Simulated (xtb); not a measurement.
**Molecular dynamics of SiPH₄F**

The run: molecular dynamics of SiPH₄F, SMILES F[SiH2]P. Method and program: GFN-FF (xtb 6.7.1).

The dynamics carries a metadynamics bias. The geometry was optimised with GFN2-xTB.

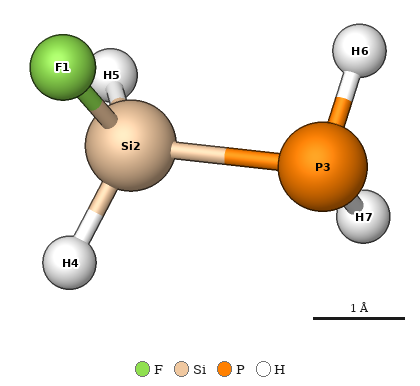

Figure 1. The starting structure (ball-and-stick view, seen at a tilt; atoms are numbered from 1 in the order of the input).

**The input (mol.sdf)**
```

     RDKit          3D

  7  6  0  0  0  0  0  0  0  0999 V2000
   -2.0231   -0.0607    0.2089 F   0  0  0  0  0  0  0  0  0  0  0  0
   -0.5849   -0.2012   -0.5004 Si  0  0  0  0  0  4  0  0  0  0  0  0
    0.9189   -0.2383    1.1509 P   0  0  0  0  0  0  0  0  0  0  0  0
   -0.6184   -1.4852   -1.1854 H   0  0  0  0  0  0  0  0  0  0  0  0
   -0.5440    0.9340   -1.4141 H   0  0  0  0  0  0  0  0  0  0  0  0
    0.8996    1.1273    1.3870 H   0  0  0  0  0  0  0  0  0  0  0  0
    2.0134   -0.1439    0.3075 H   0  0  0  0  0  0  0  0  0  0  0  0
  2  1  1  0
  3  2  1  0
  4  2  1  0
  5  2  1  0
  6  3  1  0
  7  3  1  0
M  END
$$$$
```

**File xtb.inp**
```
$md
   temp=300
   time=0.5
   step=2
   dump=24
   hmass=2
   shake=1
   sccacc=1
$metadyn
   kpush=0.07
   alp=0.3
$wall
   potential=logfermi
   sphere: 6.9, all
$end
```

Launched with:
```bash
xtb mol.sdf -I xtb.inp --metadyn 100 --gfnff > xtb.out 2> xtb.err
```

**The program's output**
```
* xtb version 6.7.1
   ID    Z sym.   atoms
    1    9 F      1
    2   14 Si     2
    3   15 P      3
    4    1 H      4-7
spherical wallpotential with radius    3.6513231 Å

           -------------------------------------------------
          |                Calculation Setup                |
           -------------------------------------------------

          program call               : xtb mol.sdf -I xtb.inp --metadyn 100 --gfnff
          coordinate file            : mol.sdf
          omp threads                :                     1

          ==================== Thresholds ====================
          CN  :   150.00000
          rep :   500.00000
          disp:  2500.00000
          HB1 :   250.00000
          HB2 :   450.00000

          Pauling EN used:
          Z : 1  EN :  2.20
          Z : 9  EN :  3.98
          Z :14  EN :  1.90
          Z :15  EN :  2.19
          electric field strengths (au): 0.000

           -------------------------------------------------
          |           Force Field Initialization            |
           -------------------------------------------------

          distances ...
          ----------------------------------------
          generating topology and atomic info file ...
          pair mat ...
          computing topology distances matrix with Floyd-Warshall algo ...
          making topology EEQ charges ...
          #fragments for EEQ constrain: 1
          ----------------------------------------
          generating topology and atomic info file ...
          pair mat ...
          computing topology distances matrix with Floyd-Warshall algo ...
          making topology EEQ charges ...
          #fragments for EEQ constrain: 1
          rings ...
          # BATM   12
          # H in HB   4

  atom   neighbors  erfCN metchar sp-hybrid imet pi  qest     coordinates
    1  F       1    0.98   0.00         0    0    0  -0.339   -3.823105   -0.114706    0.394764
    2  Si      4    3.47   0.03         3    0    0   0.232   -1.105301   -0.380213   -0.945619
    3  P       3    2.78   0.00         3    0    0  -0.004    1.736469   -0.450322    2.174886
    4  H       1    0.96   0.01         0    0    0   0.014   -1.168607   -2.806621   -2.240081
    5  H       1    0.96   0.01         0    0    0   0.014   -1.028011    1.765004   -2.672262
    6  H       1    0.98   0.00         0    0    0   0.041    1.699998    2.130288    2.621050
    7  H       1    0.98   0.00         0    0    0   0.041    3.804775   -0.271932    0.581091

          #atoms :   7
          #bonds :   6
          #angl  :   9
          #tors  :   6
          #nmol  :   1
          #optfrag :   1
           -------------------------------------------------
          |                   G F N - F F                   |
          |          A general generic force-field          |
          |                  Version 1.0.3                  |
           -------------------------------------------------
          Number of HB bonds (bound hydrogen)     60
          Number of HB bonds (unbound hydrogen)   12
          Number of XB bonds                      0

 E+G (total)                   0 d,  0 h,  0 min,  0.000 sec
 distance/D3 list               ...        0 min,  0.000 sec (  1.204%)
 non bonded repulsion           ...        0 min,  0.000 sec ( 15.634%)
 dCN                            ...        0 min,  0.000 sec (  2.783%)
 EEQ energy and q               ...        0 min,  0.000 sec (  8.657%)
 D3                             ...        0 min,  0.000 sec ( 12.133%)
 EEQ gradient                   ...        0 min,  0.000 sec (  6.124%)
 bonds                          ...        0 min,  0.000 sec (  9.023%)
 bend and torsion               ...        0 min,  0.000 sec ( 12.587%)
 bonded ATM                     ...        0 min,  0.000 sec (  4.628%)
 HB/XB (incl list setup)        ...        0 min,  0.000 sec ( 20.398%)

         :::::::::::::::::::::::::::::::::::::::::::::::::::::
         ::                     SUMMARY                     ::
         :::::::::::::::::::::::::::::::::::::::::::::::::::::
         :: total energy              -0.577228017379 Eh    ::
         :: gradient norm              0.019109911667 Eh/a0 ::
         ::.................................................::
         :: bond energy               -0.586419898339 Eh    ::
         :: angle energy               0.015483096841 Eh    ::
         :: torsion energy             0.000018933437 Eh    ::
         :: repulsion energy           0.026229364210 Eh    ::
         :: electrostat energy        -0.029849617000 Eh    ::
         :: dispersion energy         -0.002670287015 Eh    ::
         :: HB energy                  0.000000000000 Eh    ::
         :: XB energy                  0.000000000000 Eh    ::
         :: bonded atm energy         -0.000019609550 Eh    ::
         :: external energy            0.000000000000 Eh    ::
         :: add. restraining           0.000000000036 Eh    ::
         :: total charge              -0.000000000000 e     ::
         :::::::::::::::::::::::::::::::::::::::::::::::::::::

           -------------------------------------------------
          |                Property Printout                |
           -------------------------------------------------

molecular dipole:
                 x           y           z       tot (Debye)
 q only:        1.123       0.004      -0.314       2.965

           -------------------------------------------------
          | TOTAL ENERGY               -0.577228017379 Eh   |
          | GRADIENT NORM               0.019109911667 Eh/α |
           -------------------------------------------------
           -------------------------------------------------
          |                  Meta Dynamics                  |
           -------------------------------------------------
 trajectories on xtb.trj or xtb.trj.<n>

 MD time /ps        :    0.50
 dt /fs             :    2.00
 SCC accuracy       :    1.00
 temperature /K     :  300.00
 max steps          :   250
 block length (av.) :  2500
 dumpstep(trj) /fs  :   24.00    12
 dumpstep(coords)/fs: 1000.00   500
 H atoms mass (amu) :     2
 # deg. of freedom  :    21
 SHAKE on. # bonds  :           0  all: F
 Berendsen THERMOSTAT on
 --- metadynamics parameter ---
 kpush  :    0.070
 alpha  :    0.300
 update :     100
         time (ps)    <Epot>      Ekin   <T>   T     Etot
      0    0.00      0.00000   0.0271    0.    0.    -0.54910
    200    0.40     -0.54533   0.0131  667.  394.    -0.52404
 average properties
 Epot               : -0.54453467907677344
 Epot (accurate SCC): -0.54657126194608796
 Ekin               :   2.1122400462829417E-002
 Etot               : -0.52341227861394402
 T                  :   635.23169684614163
 normal exit of md()
########################################################################
[WARNING] Runtime exception occurred
-1- gfnff_setup: Could not read topology file.
########################################################################

------------------------------------------------------------------------
------------------------------------------------------------------------
 total:
 *  cpu-time:     0 d,  0 h,  0 min,  0.007 sec
 * ratio c/w:     1.000 speedup
 SCF:
 *  cpu-time:     0 d,  0 h,  0 min,  0.000 sec
 * ratio c/w:     0.999 speedup
 MD:
 *  cpu-time:     0 d,  0 h,  0 min,  0.006 sec
 * ratio c/w:     1.000 speedup
```

**Standard error**
```
normal termination of xtb
```

**Trajectory as extended XYZ (Å, eV, eV/Å), 21 frames, from step=0 to step=20**
```
7
Properties=species:S:1:pos:R:3 step=0 time_fs=0.0 energy=-15.67860
F    -2.0231   -0.0607    0.2089
Si   -0.5849   -0.2012   -0.5004
P     0.9189   -0.2383    1.1509
H    -0.6184   -1.4852   -1.1854
H    -0.5440    0.9340   -1.4141
H     0.8996    1.1273    1.3870
H     2.0134   -0.1439    0.3075
7
Properties=species:S:1:pos:R:3 step=1 time_fs=24.0 energy=-15.05083
F    -2.0603   -0.1896    0.1305
Si   -0.6184   -0.0606   -0.5087
P     0.9780   -0.2408    1.2331
H    -0.9595   -1.2516   -1.1269
H    -1.0160    0.5289   -1.7653
H     1.4644    0.9992    0.7479
H     2.2724   -0.4538    0.7630
7
Properties=species:S:1:pos:R:3 step=2 time_fs=48.0 energy=-14.90884
F    -2.1351   -0.2696    0.1283
Si   -0.6633    0.0230   -0.5256
P     1.0205   -0.2049    1.2624
H    -0.2583   -1.2068   -1.0074
H    -1.0928    0.5423   -1.8159
H     1.6880    0.5808    0.2624
H     2.1086   -1.0629    0.9847
7
Properties=species:S:1:pos:R:3 step=3 time_fs=72.0 energy=-15.17392
F    -2.1052   -0.3852    0.0834
Si   -0.6490    0.0703   -0.3971
P     1.0016   -0.1175    1.1732
H    -0.0435   -1.0705   -1.0349
H    -0.8972    0.6520   -1.7325
H     1.9775   -0.1303    0.0817
H     1.2154   -1.5177    1.1126
7
Properties=species:S:1:pos:R:3 step=4 time_fs=96.0 energy=-15.10064
F    -2.0381   -0.5654    0.0270
Si   -0.6238    0.1240   -0.2799
P     1.0317   -0.0522    1.0634
H    -0.4914   -1.0234   -1.2569
H    -0.6121    1.0338   -1.4846
H     1.8494   -1.0819    0.3997
H     0.0496   -1.0469    1.3586
7
Properties=species:S:1:pos:R:3 step=5 time_fs=120.0 energy=-15.15846
F    -2.0321   -0.7049    0.0205
Si   -0.6826    0.1583   -0.3468
P     1.1360   -0.0883    1.0410
H    -0.0085   -0.6580   -1.4781
H    -0.8496    1.4964   -1.0642
H     0.7658   -1.4926    0.9765
H     0.0405   -0.0629    1.9301
7
Properties=species:S:1:pos:R:3 step=6 time_fs=144.0 energy=-14.71885
F    -1.9316   -0.7298   -0.0249
Si   -0.6715    0.1555   -0.3769
P     1.1000   -0.1660    1.0424
H    -0.1447   -0.2125   -1.7766
H    -1.4268    1.4005   -0.7036
H     0.1350   -1.0616    1.5220
H     0.8326    0.6357    2.1549
7
Properties=species:S:1:pos:R:3 step=7 time_fs=168.0 energy=-14.52629
F    -1.8298   -0.7939   -0.0356
Si   -0.6283    0.2148   -0.4180
P     1.0374   -0.2114    1.0572
H    -0.9805   -0.2424   -1.8014
H    -1.3328    1.4940   -0.5117
H     0.1470   -0.7736    1.9219
H     0.9581    0.7633    2.0385
7
Properties=species:S:1:pos:R:3 step=8 time_fs=192.0 energy=-14.61737
F    -1.7266   -0.7918    0.1053
Si   -0.6625    0.2366   -0.5427
P     1.0197   -0.2293    1.0913
H    -1.0720   -0.1109   -1.8737
H    -1.0303    1.6221   -0.3335
H     0.2746   -1.0526    1.8652
H     0.3943    0.7330    1.8729
7
Properties=species:S:1:pos:R:3 step=9 time_fs=216.0 energy=-14.93648
F    -1.6588   -0.6521    0.2955
Si   -0.5846    0.1579   -0.5864
P     0.9356   -0.1767    1.0792
H    -0.9486    0.1407   -1.9413
H    -1.1496    1.4509   -0.3938
H     0.5334   -1.4753    1.1283
H    -0.3065    0.0409    1.7328
7
Properties=species:S:1:pos:R:3 step=10 time_fs=240.0 energy=-15.06601
F    -1.6929   -0.4813    0.3684
Si   -0.5052    0.0867   -0.5821
P     0.8212   -0.1354    1.0949
H    -1.0456   -0.3076   -1.8386
H    -0.9948    1.4330   -0.4970
H     1.1635   -1.1127    0.1666
H    -0.0129   -1.1188    1.6985
7
Properties=species:S:1:pos:R:3 step=11 time_fs=264.0 energy=-14.89016
F    -1.8190   -0.3309    0.3213
Si   -0.5872    0.0603   -0.6083
P     0.8579   -0.1917    1.1835
H    -0.9666   -0.9131   -1.6510
H    -0.8362    1.5062   -0.8270
H     1.8305   -0.2737    0.2200
H     0.8635   -1.6126    1.2314
7
Properties=species:S:1:pos:R:3 step=12 time_fs=288.0 energy=-14.63230
F    -2.0254   -0.2011    0.2360
Si   -0.6229    0.0299   -0.5262
P     0.9590   -0.2468    1.2037
H    -0.4735   -0.9384   -1.6903
H    -1.2399    1.1545   -1.3281
H     2.1414    0.0671    0.5673
H     1.3587   -1.5292    0.7677
7
Properties=species:S:1:pos:R:3 step=13 time_fs=312.0 energy=-14.52850
F    -2.1842   -0.1956    0.0806
Si   -0.6410    0.0605   -0.3662
P     1.0545   -0.2504    1.1628
H    -0.1306   -0.8760   -1.4951
H    -1.2442    0.8147   -1.5548
H     2.2077    0.0150    0.4166
H     1.2379   -1.6248    0.8124
7
Properties=species:S:1:pos:R:3 step=14 time_fs=336.0 energy=-14.99701
F    -2.2244   -0.3466   -0.0744
Si   -0.7052    0.1654   -0.2501
P     1.1539   -0.2139    1.1182
H    -0.2596   -1.0513   -1.0392
H    -0.5819    1.0825   -1.4288
H     1.8504   -0.7004   -0.0360
H     0.8065   -1.6066    1.2166
7
Properties=species:S:1:pos:R:3 step=15 time_fs=360.0 energy=-15.08398
F    -2.1886   -0.4946   -0.2290
Si   -0.7157    0.2459   -0.0938
P     1.2112   -0.2171    0.9920
H    -0.4146   -0.8185   -1.0669
H    -0.3871    1.2139   -1.1372
H     1.2330   -1.4430    0.2545
H     0.3035   -0.9023    1.8913
7
Properties=species:S:1:pos:R:3 step=16 time_fs=384.0 energy=-14.82736
F    -2.0703   -0.5517   -0.3300
Si   -0.7644    0.2795    0.0147
P     1.2077   -0.3055    0.8838
H    -0.0556   -0.1625   -1.1120
H    -0.9243    1.2511   -1.0445
H     0.8720   -1.6679    1.1846
H     0.4574    0.0685    2.0242
7
Properties=species:S:1:pos:R:3 step=17 time_fs=408.0 energy=-14.49498
F    -1.9800   -0.6862   -0.3733
Si   -0.8417    0.4159    0.0124
P     1.2138   -0.4114    0.8517
H    -0.0047   -0.1333   -0.9423
H    -1.0884    1.5948   -0.7940
H     0.7035   -1.3350    1.7813
H     0.8715    0.3648    1.9469
7
Properties=species:S:1:pos:R:3 step=18 time_fs=432.0 energy=-14.53505
F    -1.8552   -0.7346   -0.3631
Si   -0.8805    0.4851    0.0577
P     1.1522   -0.4320    0.8446
H    -0.2343   -0.0539   -1.1148
H    -0.8439    1.4119   -1.1149
H     0.8105   -1.4916    1.7115
H     1.0649    0.4322    1.8887
7
Properties=species:S:1:pos:R:3 step=19 time_fs=456.0 energy=-14.77961
F    -1.8077   -0.7117   -0.2672
Si   -0.8201    0.4727    0.0493
P     1.0540   -0.3661    0.8053
H     0.1789   -0.2069   -0.9148
H    -0.8424    1.1548   -1.3145
H     0.9122   -1.6723    1.3184
H     0.7690   -0.0418    2.0981
7
Properties=species:S:1:pos:R:3 step=20 time_fs=480.0 energy=-15.13405
F    -1.8597   -0.7356   -0.1216
Si   -0.7917    0.4987   -0.0643
P     1.1099   -0.3170    0.9091
H    -0.0122   -0.3743   -1.0246
H    -0.8480    1.1274   -1.4638
H     0.8885   -1.6400    0.4488
H     0.2184   -0.7774    1.8294
```

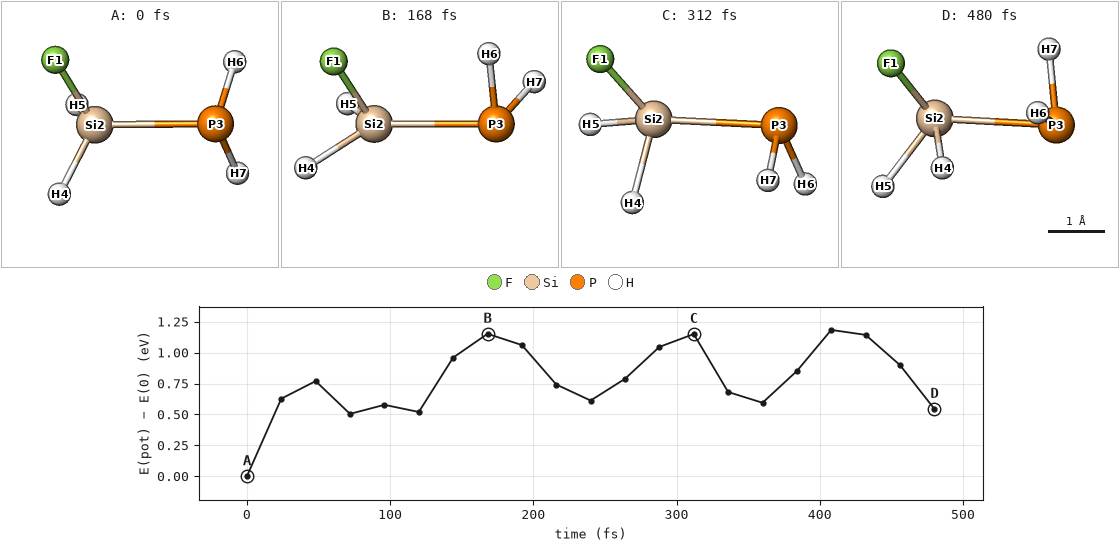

Figure 2. Frames of the molecular dynamics (ball-and-stick, seen at a tilt) above the curves, on which the letters mark them. The trajectory kept here has 21 frames over 480 fs. The potential energy ends 0.545 eV above its first value. After an unweighted best fit of the last frame on the first, the root-mean-square displacement is 1.28 Å.

**Results in brief**

| quantity | value |
| --- | --- |
| outcome | finished |
| trajectory | 21 frames kept, 480 fs |
| potential energy (a single point apart from the frames shown) | −0.577228 hartree |
| dispersion energy (a single point apart from the frames shown) | −0.002670 hartree |
| hardware | 1 thread of Intel Xeon (Granite Rapids), 64 GiB of memory available, shared host |
| peak memory | 0.069 GiB |

**Remarks**

So short a trajectory is not equilibrated.
